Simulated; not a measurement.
# States layer by layer in 2H-WSSe under Sc₂C(OH)₂ MXene

The density of states of 2H-WSSe under Sc₂C(OH)₂ MXene, projected onto the atoms of each layer (PBE-D3(BJ), 18 × 18 k-points in the plane). Symbols along the top name the layers, the dashed line is the Fermi level. The brightest or darkest 1 % of values share one colour.

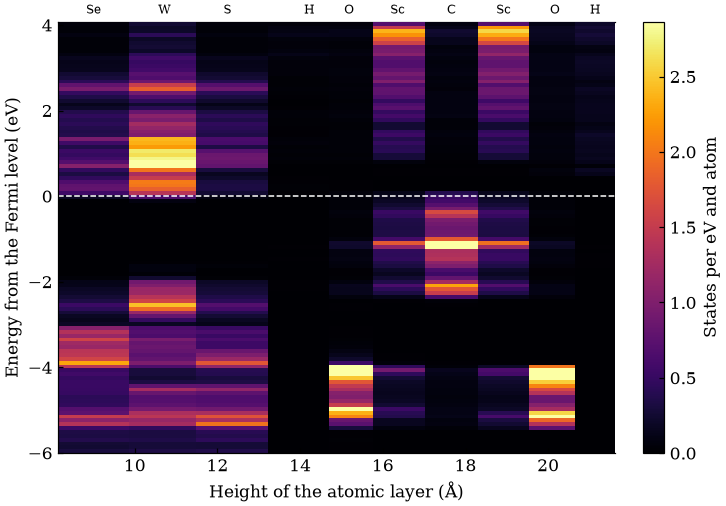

Within 1 eV of the Fermi level the W layer at 10.7 Å has the most states, 1.16 per eV and atom, and the H layer at 14.2 Å the fewest, 0.01. Only some of the empty bands were computed, so the map stops below the last of them and may lack states near its top. Spin–orbit coupling is left out. Both sheets share one cell in the plane, so at least one of them is strained.

Measured cost: 48 s on 4 threads of Arm Neoverse V2, shared host (SCF, bands and DOS, PBE-D3(BJ), Sc2H2WCSeSO2, 10 atoms, k-mesh 18×18×1, cutoff 420 eV).
